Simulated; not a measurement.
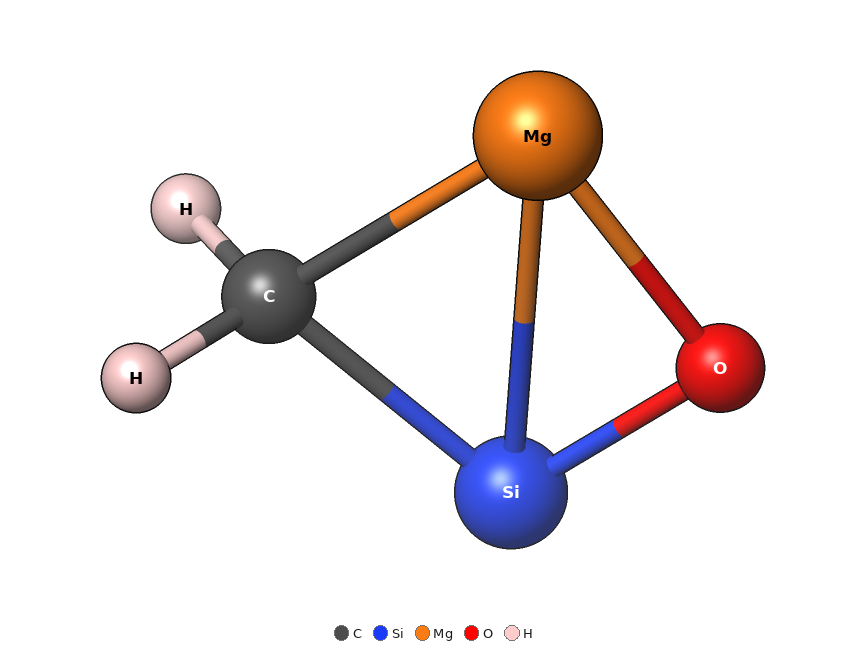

Computed geometry: PBE0-D4/def2-TZVP optimisation. No frequency run is at hand to confirm it as a minimum. Method: RKS PBE0-D4/def2-TZVPP.

Predict the main results.

The species is CH₂MgOSi.
- HOMO energy (Kohn–Sham orbital): −5.45 eV
- LUMO energy (Kohn–Sham orbital): −2.51 eV
- HOMO–LUMO gap: 2.94 eV

Run time: the PBE0-D4/def2-TZVPP run behind this (6 atoms in its input) took 2.9 s of wall time on 2 threads of Arm Neoverse V1. The host was shared, so the time is rough. The program was a development build.
